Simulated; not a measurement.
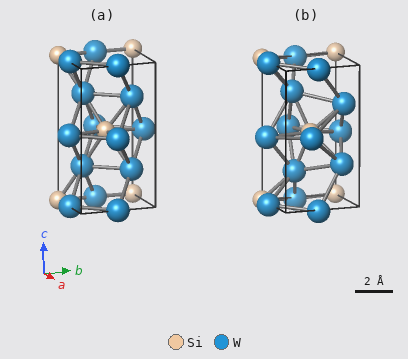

The structure of solid SiW4 (a generated structure, set up in P1) (coarse preliminary run) before (left) and after (right) a relaxation, at one scale.

A ball-and-stick model of the cell of the calculation, seen slightly off an axis.

All numbers below come from an electronic-structure code, DFT PBE, scalar-relativistic, plane waves, PAW. Set-up: plane-wave cutoff 420 eV; k-point mesh 6 × 6 × 4; occupations gaussian; smearing width 0.2 eV; no spin polarisation; cell and atoms relaxed; force threshold 0.025 eV/Å; at most 60 steps.

Summarise the run.

The run was cut off at its time limit before the relaxation converged, so the last structure is only a point on the way. After 4 geometry steps the energy has fallen by 6.527 eV per cell of the calculation. The largest force component goes from 2 to 2.2 eV/Å. Pressure: −0.80 GPa at the start and −2.90 GPa at the end. A W atom moves most relative to the cell: 0.60 Å roughly along [−1 −3 0]. Largest moves by element: W 0.60 Å, Si 0.06 Å. The drawn cell changes as follows: a 4.991 → 4.808 Å (−3.7 %), b 4.913 → 4.789 Å (−2.5 %), c 7.949 → 7.779 Å (−2.1 %), α 90.9° → 91.1°, β 90.0° → 89.3°, γ 110.4° → 108.1°; the volume changes by −6.8 %. Near-neighbour distances that change, for instance: W–W 3.979 → 2.871 Å, W–W 3.909 → 2.841 Å, W–W 4.085 → 3.149 Å, W–W 3.896 → 2.978 Å. New near contacts form, among them: W–W (3.90 → 2.98 Å), W–W (3.91 → 2.84 Å), W–W (3.98 → 2.87 Å). The space group stays P1 (No. 1). The run took 9.6 min on 1 thread of Arm Neoverse V1 (shared host), peak memory 0.94 GiB.
